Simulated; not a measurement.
Run report: C$_{5}$H$_{8}$, geometry relaxation

C$_{5}$H$_{8}$, SMILES C1=CCCC1, computed with HF/3-21G, RHF.

The geometry comes from this level: PBE0-D4/def2-TZVP. Figures and captions count atoms from 1; the log counts them from 0 in places.

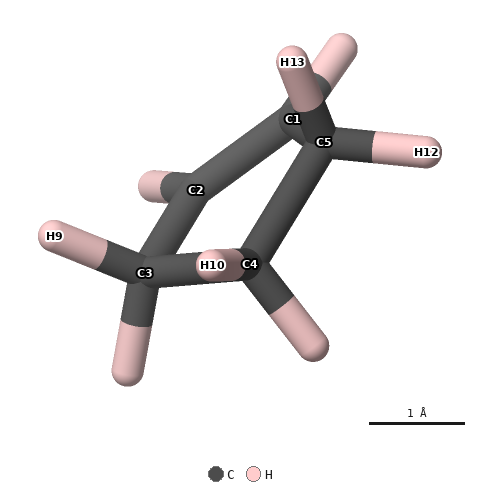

Fig. 1: The input geometry (stick view, seen at an oblique angle; atoms are numbered from 1 in the order of the input). Bond lengths as drawn: C–C 1.33 to 1.54 Å and C–H 1.08 to 1.10 Å.

## Key numbers

```csv
quantity,value
outcome,converged
total energy,−192.901963 hartree
basis functions,61
largest force,0.002 eV/Å
SCF solution under orbital rotations,stable
HOMO,−9.30 eV
LUMO,5.41 eV
dipole moment,0.13 D
hardware,"1 thread of AMD EPYC (Zen 5), 16 GiB of memory available, shared host"
wall time,4.2 s
peak memory,0.13 GiB
```

## Input file
```yaml
crystal:
  periodic: [false, false, false]
  atoms:
    - {symbol: C, position_ang: [-0.781630, 1.076990, 0.235430]}
    - {symbol: C, position_ang: [-0.724630, 0.102690, 1.136050]}
    - {symbol: C, position_ang: [0.255710, -0.964820, 0.745600]}
    - {symbol: C, position_ang: [0.545640, -0.643130, -0.730230]}
    - {symbol: C, position_ang: [0.150340, 0.831670, -0.915370]}
    - {symbol: H, position_ang: [-1.387920, 1.971110, 0.325230]}
    - {symbol: H, position_ang: [-1.277800, 0.085360, 2.068150]}
    - {symbol: H, position_ang: [-0.135030, -1.976810, 0.884760]}
    - {symbol: H, position_ang: [1.159140, -0.895520, 1.365520]}
    - {symbol: H, position_ang: [1.579850, -0.844600, -1.013730]}
    - {symbol: H, position_ang: [-0.091390, -1.265910, -1.363410]}
    - {symbol: H, position_ang: [-0.310970, 1.022730, -1.888430]}
    - {symbol: H, position_ang: [1.018670, 1.500240, -0.849580]}
basis:
  gaussian:
    orbitals: 3-21G.json
hamiltonian:
  xc: hf
relax:
  f_tol: 0.002
output: {orbitals: {seedname: orbitals}}
```

Launched with:
```bash
dft run input.yaml --threads 1 --pin off --max-ram 3480MiB --events-out events.jsonl --progress --plain --runs-dir runs
```

## Log
```
The last accepted step is kept in runs//last_step.txt (removed where the run ends without a failure and the disk answers)
Functional definition: HF
  name "HF"
  exchange = exact_x
  correlation = 0
870 factors; integrals over basis functions are off by at most 4.5e-4 eV
mean field evaluation 1: about -5247.0090 eV, gradient 2.4e1 eV
mean field evaluation 2: about -5247.3412 eV, gradient 2.4e1 eV
mean field evaluation 4: about -5249.0610 eV, gradient 2.4e0 eV
mean field evaluation 8: about -5249.0772 eV, gradient 1.5e-4 eV
mean field -5249.07724911 eV, -192.9000309524 hartree, gradient 2.7e-5 eV, S^2 0.000000; 0 other end points of the search recorded, 0 dependent functions left out
the calculation of the forces begins
reference -5249.07724911 eV, -192.9000309524 hartree; 19, 19 occupied and 42, 42 virtual orbitals, 870 factors
relax step   1: F+E_penalty+E_count = -5249.07724911 eV  Δ(F+E_penalty+E_count) = +0.000e0 eV  max|allowed force component| = 9.457e-1 eV/Å  Δτ_max = 0.0000 Å  (32 SCF iters, accepted)
these checks for a lower state are left out or cut short: starts, cluster_reference, orbital_swaps, neighbouring_geometries, increment
870 factors; integrals over basis functions are off by at most 4.6e-4 eV
mean field evaluation 16: about -5249.1212 eV, gradient 4.7e-3 eV
mean field -5249.12115270 eV, -192.9016443796 hartree, gradient 6.6e-5 eV, S^2 0.000000; 0 other end points of the search recorded, 0 dependent functions left out
the calculation of the forces begins
reference -5249.12115270 eV, -192.9016443796 hartree; 19, 19 occupied and 42, 42 virtual orbitals, 870 factors
relax step   2: F+E_penalty+E_count = -5249.12115270 eV  Δ(F+E_penalty+E_count) = -4.390e-2 eV  max|allowed force component| = 3.917e-1 eV/Å  Δτ_max = 0.0123 Å  (30 SCF iters, accepted)
these checks for a lower state are left out or cut short: starts, cluster_reference, orbital_swaps, neighbouring_geometries, increment
870 factors; integrals over basis functions are off by at most 4.7e-4 eV
mean field -5249.12838847 eV, -192.9019102894 hartree, gradient 6.6e-5 eV, S^2 0.000000; 0 other end points of the search recorded, 0 dependent functions left out
the calculation of the forces begins
reference -5249.12838847 eV, -192.9019102894 hartree; 19, 19 occupied and 42, 42 virtual orbitals, 870 factors
relax step   3: F+E_penalty+E_count = -5249.12838847 eV  Δ(F+E_penalty+E_count) = -7.236e-3 eV  max|allowed force component| = 5.742e-2 eV/Å  Δτ_max = 0.0109 Å  (29 SCF iters, accepted)
these checks for a lower state are left out or cut short: starts, cluster_reference, orbital_swaps, neighbouring_geometries, increment
870 factors; integrals over basis functions are off by at most 4.7e-4 eV
mean field evaluation 32: about -5249.1290 eV, gradient 6.6e-5 eV
mean field -5249.12903503 eV, -192.9019340498 hartree, gradient 6.6e-5 eV, S^2 0.000000; 0 other end points of the search recorded, 0 dependent functions left out
the calculation of the forces begins
reference -5249.12903503 eV, -192.9019340498 hartree; 19, 19 occupied and 42, 42 virtual orbitals, 870 factors
relax step   4: F+E_penalty+E_count = -5249.12903503 eV  Δ(F+E_penalty+E_count) = -6.466e-4 eV  max|allowed force component| = 4.660e-2 eV/Å  Δτ_max = 0.0101 Å  (30 SCF iters, accepted)
these checks for a lower state are left out or cut short: starts, cluster_reference, orbital_swaps, neighbouring_geometries, increment
870 factors; integrals over basis functions are off by at most 4.7e-4 eV
mean field -5249.12958382 eV, -192.9019542174 hartree, gradient 6.7e-5 eV, S^2 0.000000; 0 other end points of the search recorded, 0 dependent functions left out
the calculation of the forces begins
reference -5249.12958382 eV, -192.9019542174 hartree; 19, 19 occupied and 42, 42 virtual orbitals, 870 factors
relax step   5: F+E_penalty+E_count = -5249.12958382 eV  Δ(F+E_penalty+E_count) = -5.488e-4 eV  max|allowed force component| = 3.125e-2 eV/Å  Δτ_max = 0.0295 Å  (29 SCF iters, accepted)
these checks for a lower state are left out or cut short: starts, cluster_reference, orbital_swaps, neighbouring_geometries, increment
870 factors; integrals over basis functions are off by at most 4.7e-4 eV
mean field -5249.12979538 eV, -192.9019619923 hartree, gradient 6.7e-5 eV, S^2 0.000000; 0 other end points of the search recorded, 0 dependent functions left out
the calculation of the forces begins
reference -5249.12979538 eV, -192.9019619923 hartree; 19, 19 occupied and 42, 42 virtual orbitals, 870 factors
relax step   6: F+E_penalty+E_count = -5249.12979538 eV  Δ(F+E_penalty+E_count) = -2.116e-4 eV  max|allowed force component| = 1.754e-2 eV/Å  Δτ_max = 0.0135 Å  (30 SCF iters, accepted)
these checks for a lower state are left out or cut short: starts, cluster_reference, orbital_swaps, neighbouring_geometries, increment
870 factors; integrals over basis functions are off by at most 4.7e-4 eV
mean field -5249.12982277 eV, -192.9019629989 hartree, gradient 6.7e-5 eV, S^2 0.000000; 0 other end points of the search recorded, 0 dependent functions left out
the calculation of the forces begins
reference -5249.12982277 eV, -192.9019629989 hartree; 19, 19 occupied and 42, 42 virtual orbitals, 870 factors
relax step   7: F+E_penalty+E_count = -5249.12982277 eV  Δ(F+E_penalty+E_count) = -2.739e-5 eV  max|allowed force component| = 6.978e-3 eV/Å  Δτ_max = 0.0045 Å  (30 SCF iters, accepted)
these checks for a lower state are left out or cut short: starts, cluster_reference, orbital_swaps, neighbouring_geometries, increment
870 factors; integrals over basis functions are off by at most 4.7e-4 eV
mean field -5249.12982798 eV, -192.9019631902 hartree, gradient 6.7e-5 eV, S^2 0.000000; 0 other end points of the search recorded, 0 dependent functions left out
the calculation of the forces begins
reference -5249.12982798 eV, -192.9019631902 hartree; 19, 19 occupied and 42, 42 virtual orbitals, 870 factors
relax step   8: F+E_penalty+E_count = -5249.12982798 eV  Δ(F+E_penalty+E_count) = -5.207e-6 eV  max|allowed force component| = 1.542e-3 eV/Å  Δτ_max = 0.0019 Å  (30 SCF iters, accepted)
870 factors; integrals over basis functions are off by at most 4.7e-4 eV
mean field evaluation 64: about -5249.1298 eV, gradient 1.0e-3 eV
```

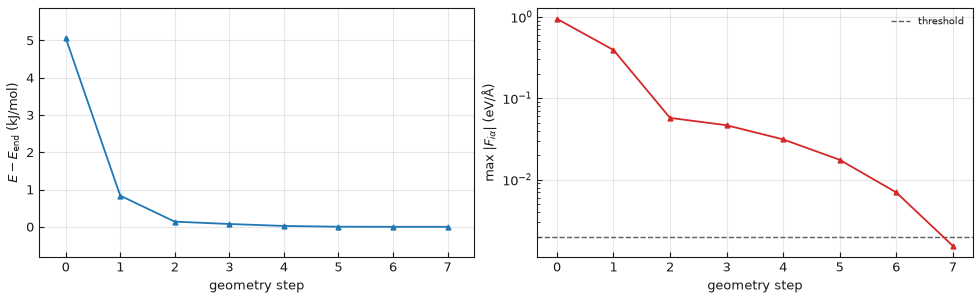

Fig. 2: Progress of the relaxation, step by step (the first geometry is step 0 here and step 1 in the log).

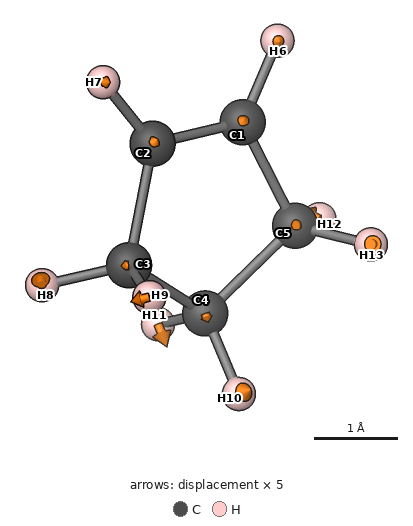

Fig. 3: The starting structure with the displacements as orange arrows, magnified 5 times (ball-and-stick view, seen at a tilt). The two geometries are laid on each other by the best rigid fit. The energy falls by 5.07 kJ/mol in 7 geometry steps. The largest force component goes from 0.95 to 0.0015 eV/Å. H11 moves most after the best rigid fit: 0.063 Å. Largest moves by element: H 0.063 Å, C 0.026 Å. Distances before and after: C3–C4 1.538 → 1.562 Å, C1–C5 1.501 → 1.522 Å, C1–H6 1.084 → 1.071 Å, C3–H9 1.098 → 1.086 Å. (Atoms are counted from 1 in the order of the input.)

```
mean field -5249.12982798 eV, -192.9019631902 hartree, gradient 6.7e-5 eV, S^2 0.000000; 1 other end points of the search recorded, 0 dependent functions left out
the calculation of the forces begins
reference -5249.12982798 eV, -192.9019631902 hartree; 19, 19 occupied and 42, 42 virtual orbitals, 870 factors
Total energy: -5249.12982798 eV, -192.9019631902 hartree
Atom 0 at    -0.776797     1.088930     0.255906 Å, force    -0.000755    -0.000258     0.001542 eV/Å
Atom 1 at    -0.720121     0.122550     1.149387 Å, force    -0.000910     0.001358    -0.000302 eV/Å
Atom 2 at     0.247944    -0.982780     0.753632 Å, force     0.000345    -0.000026     0.000343 eV/Å
Atom 3 at     0.568880    -0.649555    -0.738659 Å, force     0.000007     0.000293     0.000348 eV/Å
Atom 4 at     0.141092     0.840594    -0.932087 Å, force    -0.000098     0.000164    -0.000300 eV/Å
Atom 5 at    -1.371641     1.975815     0.341553 Å, force     0.000475    -0.000432     0.000212 eV/Å
Atom 6 at    -1.261721     0.102612     2.073513 Å, force     0.000157     0.000108    -0.000605 eV/Å
Atom 7 at    -0.185969    -1.969593     0.861043 Å, force     0.000011    -0.000197    -0.000402 eV/Å
Atom 8 at     1.141360    -0.941952     1.369487 Å, force     0.000329    -0.000278    -0.000555 eV/Å
Atom 9 at     1.610953    -0.809410    -0.977621 Å, force    -0.000175     0.000236     0.000279 eV/Å
Atom 10 at    -0.032166    -1.279325    -1.381766 Å, force     0.000233    -0.000078    -0.000053 eV/Å
Atom 11 at    -0.359694     0.995453    -1.880164 Å, force     0.000070    -0.000419    -0.000274 eV/Å
Atom 12 at     0.997862     1.506662    -0.894233 Å, force     0.000311    -0.000472    -0.000231 eV/Å
Dipole moment:     0.023595    -0.008769    -0.010981 e Å
```

## Trajectory as extended XYZ (Å, eV, eV/Å), 8 frames, from step=1 to step=8
```
13
Properties=species:S:1:pos:R:3:forces:R:3 step=1 energy=-5249.07725
C    -0.7816    1.0770    0.2354   -0.6167   0.0658   0.9457
C    -0.7246    0.1027    1.1361   -0.6650   0.8976   0.1780
C     0.2557   -0.9648    0.7456    0.4616  -0.8958   0.7725
C     0.5456   -0.6431   -0.7302    0.4430  -0.7890  -0.8810
C     0.1503    0.8317   -0.9154    0.3605   0.8679  -0.8554
H    -1.3879    1.9711    0.3252    0.2694  -0.4086  -0.0715
H    -1.2778    0.0854    2.0682    0.2478  -0.0223  -0.4275
H    -0.1350   -1.9768    0.8848    0.0549   0.3277  -0.1169
H     1.1591   -0.8955    1.3655   -0.2538   0.0426  -0.2499
H     1.5798   -0.8446   -1.0137   -0.2944   0.1142   0.1420
H    -0.0914   -1.2659   -1.3634    0.1466   0.2060   0.2136
H    -0.3110    1.0227   -1.8884    0.0817  -0.1380   0.3137
H     1.0187    1.5002   -0.8496   -0.2356  -0.2680   0.0368
13
Properties=species:S:1:pos:R:3:forces:R:3 step=2 energy=-5249.12115
C    -0.7819    1.0819    0.2465   -0.2237  -0.0090   0.3001
C    -0.7251    0.1134    1.1420   -0.2417   0.2845   0.0270
C     0.2580   -0.9688    0.7512    0.2238  -0.3917   0.3291
C     0.5520   -0.6497   -0.7378    0.1155  -0.2831  -0.3133
C     0.1522    0.8377   -0.9190    0.1771   0.3706  -0.3777
H    -1.3920    1.9618    0.3285    0.0815  -0.0706  -0.0315
H    -1.2820    0.0896    2.0598    0.0779  -0.0213  -0.0777
H    -0.1416   -1.9706    0.8821   -0.0039   0.1095  -0.0303
H     1.1600   -0.8991    1.3597   -0.0913   0.0209  -0.0815
H     1.5822   -0.8437   -1.0129   -0.0750   0.0529   0.0622
H    -0.0849   -1.2666   -1.3647    0.0400   0.0647   0.0672
H    -0.3168    1.0193   -1.8820    0.0051  -0.0385   0.1063
H     1.0197    1.4949   -0.8534   -0.0852  -0.0888   0.0201
13
Properties=species:S:1:pos:R:3:forces:R:3 step=3 energy=-5249.12839
C    -0.7868    1.0810    0.2473    0.0423  -0.0091   0.0517
C    -0.7303    0.1138    1.1412    0.0413   0.0567  -0.0054
C     0.2590   -0.9779    0.7567   -0.0424   0.0568  -0.0489
C     0.5549   -0.6534   -0.7419    0.0413  -0.0235  -0.0280
C     0.1520    0.8439   -0.9277   -0.0318  -0.0533   0.0574
H    -1.3849    1.9648    0.3326   -0.0304   0.0145  -0.0138
H    -1.2758    0.0933    2.0622   -0.0278  -0.0161   0.0160
H    -0.1484   -1.9730    0.8845   -0.0083  -0.0117  -0.0186
H     1.1576   -0.9041    1.3616    0.0048   0.0074   0.0072
H     1.5867   -0.8368   -1.0057    0.0197  -0.0039  -0.0059
H    -0.0767   -1.2697   -1.3685   -0.0056  -0.0068  -0.0064
H    -0.3241    1.0213   -1.8839   -0.0085  -0.0184  -0.0118
H     1.0168    1.4968   -0.8584    0.0055   0.0076   0.0066
13
Properties=species:S:1:pos:R:3:forces:R:3 step=4 energy=-5249.12903
C    -0.7823    1.0855    0.2526   -0.0011  -0.0215  -0.0343
C    -0.7255    0.1193    1.1462   -0.0027  -0.0343  -0.0262
C     0.2575   -0.9766    0.7551    0.0063   0.0142   0.0004
C     0.5593   -0.6543   -0.7431   -0.0466   0.0398   0.0460
C     0.1510    0.8422   -0.9264    0.0047  -0.0018   0.0122
H    -1.3881    1.9654    0.3317    0.0134   0.0117  -0.0023
H    -1.2781    0.0926    2.0634    0.0140  -0.0025   0.0107
H    -0.1557   -1.9700    0.8781   -0.0085  -0.0055   0.0075
H     1.1558   -0.9089    1.3613    0.0108  -0.0131   0.0068
H     1.5924   -0.8354   -1.0045    0.0032   0.0057   0.0062
H    -0.0708   -1.2713   -1.3706    0.0062  -0.0083  -0.0098
H    -0.3305    1.0144   -1.8809   -0.0089   0.0075  -0.0049
H     1.0148    1.4969   -0.8628    0.0092   0.0081  -0.0125
13
Properties=species:S:1:pos:R:3:forces:R:3 step=5 energy=-5249.12958
C    -0.7785    1.0866    0.2537   -0.0185   0.0185   0.0050
C    -0.7219    0.1203    1.1470   -0.0176   0.0024   0.0201
C     0.2508   -0.9806    0.7543    0.0299   0.0033  -0.0137
C     0.5649   -0.6506   -0.7395   -0.0267   0.0045   0.0065
C     0.1441    0.8412   -0.9300    0.0313  -0.0118   0.0006
H    -1.3753    1.9720    0.3367   -0.0097   0.0082   0.0086
H    -1.2656    0.0977    2.0694   -0.0092   0.0075   0.0095
H    -0.1754   -1.9698    0.8662   -0.0007  -0.0097   0.0099
H     1.1466   -0.9290    1.3661   -0.0053  -0.0128   0.0059
H     1.6038   -0.8165   -0.9849    0.0169  -0.0153  -0.0179
H    -0.0479   -1.2752   -1.3763    0.0178  -0.0118  -0.0139
H    -0.3496    1.0012   -1.8806   -0.0017   0.0106  -0.0086
H     1.0041    1.5027   -0.8821   -0.0064   0.0064  -0.0122
13
Properties=species:S:1:pos:R:3:forces:R:3 step=6 energy=-5249.12979
C    -0.7776    1.0885    0.2553    0.0034  -0.0175   0.0120
C    -0.7210    0.1219    1.1489    0.0016   0.0135  -0.0168
C     0.2491   -0.9820    0.7536   -0.0028   0.0040   0.0068
C     0.5674   -0.6502   -0.7393   -0.0147  -0.0087  -0.0084
C     0.1423    0.8406   -0.9314   -0.0034   0.0061   0.0044
H    -1.3735    1.9745    0.3406   -0.0011   0.0052  -0.0019
H    -1.2636    0.1016    2.0722   -0.0009  -0.0025   0.0049
H    -0.1824   -1.9695    0.8639    0.0024  -0.0046  -0.0026
H     1.1434   -0.9372    1.3680   -0.0004  -0.0043   0.0007
H     1.6082   -0.8124   -0.9807    0.0140   0.0010   0.0003
H    -0.0361   -1.2792   -1.3814    0.0003   0.0091   0.0096
H    -0.3564    0.9985   -1.8800    0.0024  -0.0022  -0.0050
H     1.0003    1.5049   -0.8897   -0.0007   0.0011  -0.0041
13
Properties=species:S:1:pos:R:3:forces:R:3 step=7 energy=-5249.12982
C    -0.7770    1.0887    0.2558   -0.0001   0.0070  -0.0061
C    -0.7204    0.1224    1.1491    0.0009  -0.0065   0.0066
C     0.2485   -0.9826    0.7537   -0.0042   0.0032   0.0026
C     0.5686   -0.6496   -0.7387    0.0001  -0.0023  -0.0026
C     0.1416    0.8407   -0.9319   -0.0036   0.0023   0.0038
H    -1.3720    1.9755    0.3413    0.0007  -0.0013  -0.0004
H    -1.2623    0.1022    2.0731    0.0008  -0.0002  -0.0013
H    -0.1848   -1.9696    0.8614   -0.0007  -0.0019   0.0001
H     1.1417   -0.9410    1.3696    0.0019   0.0002  -0.0020
H     1.6103   -0.8104   -0.9787   -0.0007   0.0002   0.0002
H    -0.0339   -1.2789   -1.3811    0.0038   0.0011   0.0011
H    -0.3586    0.9959   -1.8802   -0.0009   0.0002  -0.0018
H     0.9983    1.5068   -0.8933    0.0020  -0.0019  -0.0001
13
Properties=species:S:1:pos:R:3:forces:R:3 step=8 energy=-5249.12983
C    -0.7768    1.0889    0.2559   -0.0008  -0.0003   0.0015
C    -0.7201    0.1226    1.1494   -0.0009   0.0014  -0.0003
C     0.2479   -0.9828    0.7536    0.0003   0.0000   0.0003
C     0.5689   -0.6496   -0.7387    0.0000   0.0003   0.0003
C     0.1411    0.8406   -0.9321   -0.0001   0.0002  -0.0003
H    -1.3716    1.9758    0.3416    0.0005  -0.0004   0.0002
H    -1.2617    0.1026    2.0735    0.0002   0.0001  -0.0006
H    -0.1860   -1.9696    0.8610    0.0000  -0.0002  -0.0004
H     1.1414   -0.9420    1.3695    0.0003  -0.0003  -0.0006
H     1.6110   -0.8094   -0.9776   -0.0002   0.0002   0.0003
H    -0.0322   -1.2793   -1.3818    0.0002  -0.0001  -0.0001
H    -0.3597    0.9955   -1.8802    0.0001  -0.0004  -0.0003
H     0.9979    1.5067   -0.8942    0.0003  -0.0005  -0.0002
```

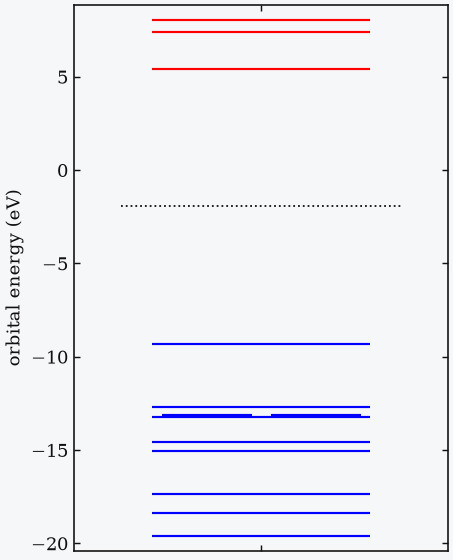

Fig. 4: Orbital energies near the frontier; the dotted line parts filled from empty levels, and levels within 0.02 eV of each other stand side by side. Highest filled −9.30 eV, lowest empty 5.41 eV, 14.71 eV apart.

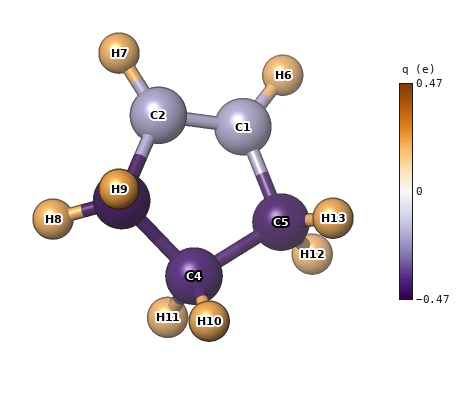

Fig. 5: Mulliken charges, as the colour of each atom (ball-and-stick view, seen at a tilt; atoms are numbered from 1 in the order of the input; Mulliken charges depend strongly on the basis). By element: C −0.45 to −0.22 and H +0.21 to +0.22 e.
